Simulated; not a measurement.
## Mg32O31 (charge +2): single-point calculation (part 1 of 2)

System: Mg32O31 (defect cell, 63 atoms in the cell, total charge +2).
Method: DFT, HSE06, PAW, plane waves (unnamed code).

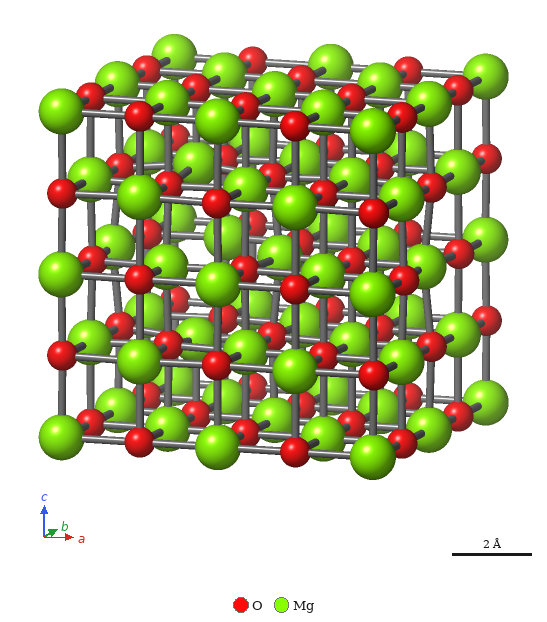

**Figure 1.** The input geometry (ball-and-stick view of the cell of the calculation, seen slightly off an axis). An atom can appear more than once, as a periodic image.

## Summary

```csv
quantity,value
outcome,converged
electrons treated,504
free energy,−79268.0921 eV
Fermi energy,8.666 eV
largest force (length of the vector),0.219 eV/Å
hardware,"1 × NVIDIA H100 80GB HBM3, 4 threads of AMD EPYC, 45 GiB of memory available, shared host"
wall time,28 s (CPU time 42 s)
peak memory,2.1 GiB
```

## Remarks

The cell is charged and computed with a neutralising background, so its energy and pressure depend on the cell and aren't those of a real crystal. The k-point mesh is coarse for a cell of this size, so the results may not be converged.

## Input file
```yaml
crystal:
  lattice:
    - [8.428808, 0.000000, 0.000000]
    - [0.000000, 8.428808, 0.000000]
    - [0.000000, 0.000000, 8.428808]
  atoms:
    - { symbol: O, position: [0.250045, 0.999663, 0.999959] }
    - { symbol: O, position: [0.250051, 0.999597, 0.499973] }
    - { symbol: O, position: [0.250063, 0.499643, 0.999961] }
    - { symbol: O, position: [0.750050, 0.999653, 0.999958] }
    - { symbol: O, position: [0.750051, 0.999625, 0.499950] }
    - { symbol: O, position: [0.750030, 0.499641, 0.999950] }
    - { symbol: O, position: [0.750123, 0.499665, 0.499983] }
    - { symbol: O, position: [0.001525, 0.251113, 0.999960] }
    - { symbol: O, position: [0.005832, 0.255422, 0.499913] }
    - { symbol: O, position: [0.001531, 0.748155, 0.999946] }
    - { symbol: O, position: [0.005798, 0.743912, 0.499961] }
    - { symbol: O, position: [0.498544, 0.251125, 0.999941] }
    - { symbol: O, position: [0.494314, 0.255369, 0.499967] }
    - { symbol: O, position: [0.498582, 0.748162, 0.999925] }
    - { symbol: O, position: [0.494272, 0.743811, 0.500020] }
    - { symbol: O, position: [0.001513, 0.999662, 0.251425] }
    - { symbol: O, position: [0.001530, 0.999640, 0.748462] }
    - { symbol: O, position: [0.005839, 0.499599, 0.255721] }
    - { symbol: O, position: [0.005762, 0.499643, 0.744264] }
    - { symbol: O, position: [0.498554, 0.999642, 0.251431] }
    - { symbol: O, position: [0.498577, 0.999640, 0.748487] }
    - { symbol: O, position: [0.494308, 0.499638, 0.255724] }
    - { symbol: O, position: [0.494251, 0.499657, 0.744132] }
    - { symbol: O, position: [0.250012, 0.255459, 0.255776] }
    - { symbol: O, position: [0.250048, 0.255384, 0.744205] }
    - { symbol: O, position: [0.250054, 0.743911, 0.255678] }
    - { symbol: O, position: [0.250100, 0.743862, 0.744202] }
    - { symbol: O, position: [0.750042, 0.251128, 0.251440] }
    - { symbol: O, position: [0.750036, 0.251123, 0.748459] }
    - { symbol: O, position: [0.750053, 0.748148, 0.251447] }
    - { symbol: O, position: [0.750017, 0.748174, 0.748494] }
    - { symbol: Mg, position: [0.998899, 0.999595, 0.999950] }
    - { symbol: Mg, position: [0.997664, 0.999549, 0.499920] }
    - { symbol: Mg, position: [0.997670, 0.499643, 0.999865] }
    - { symbol: Mg, position: [0.980476, 0.499670, 0.499938] }
    - { symbol: Mg, position: [0.501168, 0.999630, 0.999944] }
    - { symbol: Mg, position: [0.502396, 0.999737, 0.499964] }
    - { symbol: Mg, position: [0.502392, 0.499665, 0.999952] }
    - { symbol: Mg, position: [0.519710, 0.499582, 0.499950] }
    - { symbol: Mg, position: [0.250022, 0.247264, 0.999890] }
    - { symbol: Mg, position: [0.249970, 0.229991, 0.499930] }
    - { symbol: Mg, position: [0.250035, 0.751997, 0.999954] }
    - { symbol: Mg, position: [0.250029, 0.769244, 0.499958] }
    - { symbol: Mg, position: [0.750047, 0.248495, 0.999936] }
    - { symbol: Mg, position: [0.750056, 0.247265, 0.499919] }
    - { symbol: Mg, position: [0.750058, 0.750777, 0.999937] }
    - { symbol: Mg, position: [0.750052, 0.751997, 0.499968] }
    - { symbol: Mg, position: [0.250010, 0.999555, 0.247559] }
    - { symbol: Mg, position: [0.250056, 0.999678, 0.752301] }
    - { symbol: Mg, position: [0.249997, 0.499644, 0.230333] }
    - { symbol: Mg, position: [0.250001, 0.499644, 0.769579] }
    - { symbol: Mg, position: [0.750050, 0.999607, 0.248798] }
    - { symbol: Mg, position: [0.750037, 0.999635, 0.751088] }
    - { symbol: Mg, position: [0.750029, 0.499626, 0.247575] }
    - { symbol: Mg, position: [0.750117, 0.499651, 0.752292] }
    - { symbol: Mg, position: [0.000042, 0.249645, 0.249916] }
    - { symbol: Mg, position: [0.000063, 0.249652, 0.749935] }
    - { symbol: Mg, position: [0.000068, 0.749609, 0.249993] }
    - { symbol: Mg, position: [0.000054, 0.749623, 0.749861] }
    - { symbol: Mg, position: [0.500023, 0.249659, 0.249950] }
    - { symbol: Mg, position: [0.500008, 0.249642, 0.749921] }
    - { symbol: Mg, position: [0.499977, 0.749608, 0.249958] }
    - { symbol: Mg, position: [0.500039, 0.749664, 0.749938] }
  symmetry: { detect: false }
kpoints:
  mp_grid: { grid: [1, 1, 1], shift: [0.25, 0.25, 0.25] }
hamiltonian:
  xc: hse06
total_charge: 2
scf:
  occupations: { method: fermi_dirac, width: 0.01 }
output:
  forces: true
  eigenvalues: true
  populations: true
  charged_corrections: { epsilon: 9.8 }
  eigenstates: { kpoints: [[0.25, 0.25, 0.25]], e_range: [-6.0, 6.0], localisation: true }
```

Launched with:
```bash
dft run in.yaml --threads 4 --pin off --max-ram 42750MiB --runs-dir r --events-out ev --progress --plain --backend cuda --devices 0, --max-vram 37GiB
```

## What the program printed
```
Pseudopotentials: kind: paw
Functional definition: HSE06
  parameter a = 0.25
  parameter omega = 0.11/bohr
  exchange = pbe_x - a*pbe_x_sr(omega) + a*exact_x_sr(omega)
  correlation = pbe_c
Crystal: 63 atoms, lattice volume = 598.823 Å³
Basis set: ecut = 420 eV, 11753 PW (Γ), exchange–correlation on 120×120×120 points (8 copies of the dense FFT grid, shifted against one another)
Bands: 315, of which v1, the nominal top of the filled ones, is band 252 counted from 1 (251 counted from 0)
Symmetry: 1 space group operations
k-points: 1
Non-local potential: O, projectors of the file, l = 0: 2, l = 1: 2, l = 2: 1
Non-local potential: Mg, projectors of the file, l = 0: 3, l = 1: 2, l = 2: 1
PAW form: soft (Blöchl's): semilocal exchange-correlation on the pseudo side does not see the compensation charge
PAW frozen core: O, regenerated for the run's functional, and the local potential with it (the file was generated under x = pbe(κ = 0.804, μ = 0.2195149727645171), c = pbe(β = 0.06672455060314922))
PAW frozen core: Mg, regenerated for the run's functional, and the local potential with it (the file was generated under x = pbe(κ = 0.804, μ = 0.2195149727645171), c = pbe(β = 0.06672455060314922))
PAW one-centre angular grid: O, 110 points (default); XC on 96 Gauss nodes
PAW one-centre angular grid: Mg, 110 points (default); XC on 96 Gauss nodes
Initial density: superposition of atomic densities (neutral atoms scaled as one to the charged cell's electrons: chi_scale 0, normalization atom), corrected by the library's trained network
Initial wavefunctions: pseudopotential atomic-orbital guess
Functional: x = pbe(κ = 0.804, μ = 0.2195149727645171), c = pbe(β = 0.06672455060314922), warm-up for x = pbe(κ = 0.804, μ = 0.2195149727645171) + 0.25 (exact − pbe) at short range (hse, ω = 0.20786987370883472 Å⁻¹), c = pbe(β = 0.06672455060314922); HSE06 as pw.x's `hse` composes it (authors' and Libxc's form: `xc: wpbeh`)
SCF iter   1: F=—  HF=-79262.303256 eV  |F-HF|=—  |Δ(HF+E_count)|=         —  Δρ=1.37e-2  dr2=2.29e0  ethr=1.77e-3  ⟨swp⟩=19.0  Hψ=1472  notcnv=0
preconditioner: auto → none  [insulator: Δε(μ)=3.814 eV  Ē_g=15.633 eV  σ=0.010 eV  W_gap=1.00  n_scr=178 (ndim 8)  ℏωp=23.9 eV  f_vac=0.000  D(μ)=0.00/eV (n_scr^D=0)]
SCF iter   2: F=—  HF=-79261.530110 eV  |F-HF|=—  |Δ(HF+E_count)|=   7.73e-1  Δρ=6.33e-3  dr2=2.41e-1  ethr=4.54e-4  ⟨swp⟩=5.0  Hψ=829  notcnv=0
SCF iter   3: F=—  HF=-79261.481403 eV  |F-HF|=—  |Δ(HF+E_count)|=   4.87e-2  Δρ=1.84e-3  dr2=3.23e-2  ethr=4.79e-5  ⟨swp⟩=9.0  Hψ=814  notcnv=0  defer=1
iter 4 solved again at ethr=1.97e-7 eV; its pass at ethr=6.42e-6 eV (dr2=9.91e-4 eV) is discarded
SCF iter   4: F=—  HF=-79261.479692 eV  |F-HF|=—  |Δ(HF+E_count)|=   1.71e-3  Δρ=5.29e-4  dr2=9.94e-4  ethr=1.97e-7  ⟨swp⟩=15.0  Hψ=1644  notcnv=0  defer=1
SCF iter   5: F=-79261.480004 eV  HF=-79261.480001 eV  |F-HF|=3.34e-6  |Δ(HF+E_count)|=   3.09e-4  Δρ=8.45e-5  dr2=3.80e-5  ethr=1.97e-7  ⟨swp⟩=5.0  Hψ=683  notcnv=0  defer=1
SCF 1 stopped early in 5 iterations: F = -79261.480004 eV  dr2 = 3.80e-5
  greatest PAW one-centre occupation: 1.000 electrons in one spin orbital (limit 2), on the Mg atom at site 38 (counted from 0), in its partial waves of l = 0
Initial density: handed on by an earlier stage of this run
Initial wavefunctions: those handed on with the density
Functional: x = pbe(κ = 0.804, μ = 0.2195149727645171) + 0.25 (exact − pbe) at short range (hse, ω = 0.20786987370883472 Å⁻¹), c = pbe(β = 0.06672455060314922); HSE06 as pw.x's `hse` composes it (authors' and Libxc's form: `xc: wpbeh`)
Exchange kernel: α = 0.2500, screened, ω = 0.2079 Å⁻¹, Wigner–Seitz truncation, v(0) = 811.1727 eV·Å³, q-mesh 1×1×1, nearest image of the exchange supercell L = 8.43 Å, pair-density grid 45×45×45, without the augmentation charges, whose exchange is taken in its separable form (sized by the pseudopotential files, 60×60×60 at the most)
Frozen-core exchange: fock
SCF iter   1: F=—  HF=-79268.079947 eV  |F-HF|=—  |Δ(HF+E_count)|=         —  Δρ=7.84e-3  dr2=2.34e-1  ethr=7.55e-8  ⟨swp⟩=14.0  Hψ=1704  notcnv=0
preconditioner: auto → none  [insulator: Δε(μ)=4.200 eV  Ē_g=18.009 eV  σ=0.010 eV  W_gap=1.00  n_scr=178 (ndim 8)  ℏωp=23.9 eV  f_vac=0.010  D(μ)=0.00/eV (n_scr^D=0)]
SCF iter   2: F=—  HF=-79267.993776 eV  |F-HF|=—  |Δ(HF+E_count)|=   8.62e-2  Δρ=3.81e-3  dr2=4.22e-2  ethr=7.55e-8  ⟨swp⟩=5.0  Hψ=1287  notcnv=0
SCF iter   3: F=—  HF=-79268.099778 eV  |F-HF|=—  |Δ(HF+E_count)|=   1.06e-1  Δρ=1.80e-3  dr2=2.17e-2  ethr=7.55e-8  ⟨swp⟩=6.0  Hψ=1312  notcnv=0
SCF iter   4: F=—  HF=-79268.094199 eV  |F-HF|=—  |Δ(HF+E_count)|=   5.58e-3  Δρ=7.93e-4  dr2=3.79e-3  ethr=7.55e-8  ⟨swp⟩=5.0  Hψ=1134  notcnv=0
SCF iter   5: F=—  HF=-79268.093211 eV  |F-HF|=—  |Δ(HF+E_count)|=   9.88e-4  Δρ=1.18e-4  dr2=1.76e-4  ethr=7.55e-8  ⟨swp⟩=4.0  Hψ=849  notcnv=0
SCF iter   6: F=—  HF=-79268.094093 eV  |F-HF|=—  |Δ(HF+E_count)|=   8.82e-4  Δρ=1.37e-4  dr2=1.18e-4  ethr=1.13e-8  ⟨swp⟩=8.0  Hψ=913  notcnv=0
SCF iter   7: F=-79268.094065 eV  HF=-79268.094066 eV  |F-HF|=9.26e-7  |Δ(HF+E_count)|=   2.65e-5  Δρ=1.88e-5  dr2=6.68e-6  ethr=1.13e-8  ⟨swp⟩=4.0  Hψ=683  notcnv=0
SCF 2 stopped early in 7 iterations: F = -79268.094065 eV  dr2 = 6.68e-6
  Residual-converged pass: ⟨swp⟩=4.0  Hψ=922  notcnv=0  max |occ|·‖R‖ = 3.4e-6 eV (tolerance 6.7e-6 eV)  dr2=6.63e-6  dr2_onsite=2.49e-7  max |Δocc| = 0.0e0
  greatest PAW one-centre occupation: 1.000 electrons in one spin orbital (limit 2), on the Mg atom at site 34 (counted from 0), in its partial waves of l = 1
hybrid outer 1: dexx = +1.157e-1 eV, tail = 5.57e-4 eV
SCF iter   1: F=—  HF=-79268.092143 eV  |F-HF|=—  |Δ(HF+E_count)|=         —  Δρ=5.25e-5  dr2=1.15e-5  ethr=5.52e-7  ⟨swp⟩=11.0  Hψ=757  notcnv=0
preconditioner: auto → none  [insulator: Δε(μ)=4.055 eV  Ē_g=17.993 eV  σ=0.010 eV  W_gap=1.00  n_scr=178 (ndim 8)  ℏωp=23.9 eV  f_vac=0.013  D(μ)=0.00/eV (n_scr^D=0)]
SCF iter   2: F=—  HF=-79268.092145 eV  |F-HF|=—  |Δ(HF+E_count)|=   1.72e-6  Δρ=1.64e-5  dr2=9.53e-7  ethr=2.19e-9  ⟨swp⟩=4.0  Hψ=973  notcnv=0
SCF iter   3: F=—  HF=-79268.092146 eV  |F-HF|=—  |Δ(HF+E_count)|=   1.61e-6  Δρ=6.63e-6  dr2=1.25e-7  ethr=1.37e-10  ⟨swp⟩=14.0  Hψ=1002  notcnv=0  defer=1
SCF iter   4: F=-79268.092146 eV  HF=-79268.092146 eV  |F-HF|=5.95e-9  |Δ(HF+E_count)|=   4.57e-8  Δρ=2.40e-6  dr2=1.80e-8  ethr=1.71e-11  ⟨swp⟩=6.0  Hψ=807  notcnv=0  defer=1
SCF 3 converged in 4 iterations: F = -79268.092146 eV  dr2 = 1.80e-8
  Residual-converged pass: ⟨swp⟩=2.0  Hψ=539  notcnv=0  max |occ|·‖R‖ = 1.9e-6 eV (tolerance 2.5e-6 eV)  dr2=1.81e-8  dr2_onsite=1.45e-9  max |Δocc| = 0.0e0
  greatest PAW one-centre occupation: 1.000 electrons in one spin orbital (limit 2), on the Mg atom at site 38 (counted from 0), in its partial waves of l = 1
```

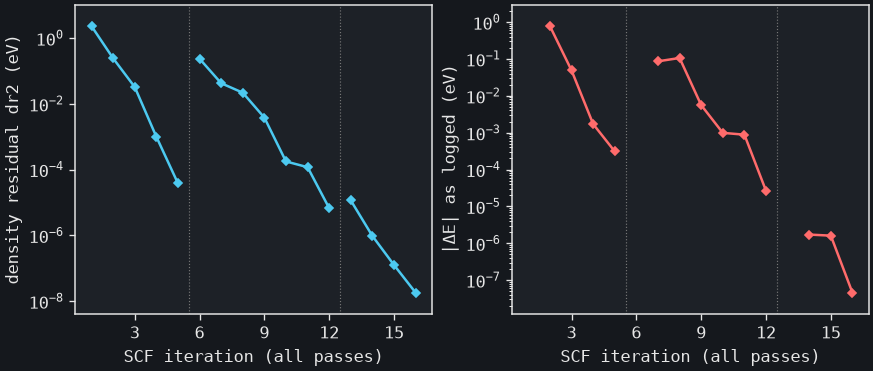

**Figure 2.** Convergence of the self-consistent field: density residual dr2 and size of the energy change against the SCF iteration. The run starts with a semilocal functional; after that each stretch between dotted lines is one SCF of the hybrid functional between two exact rebuilds of the exchange operator by the outer loop. Early passes are stopped at a loose threshold. The passes take 5, 7 and 4 iterations.
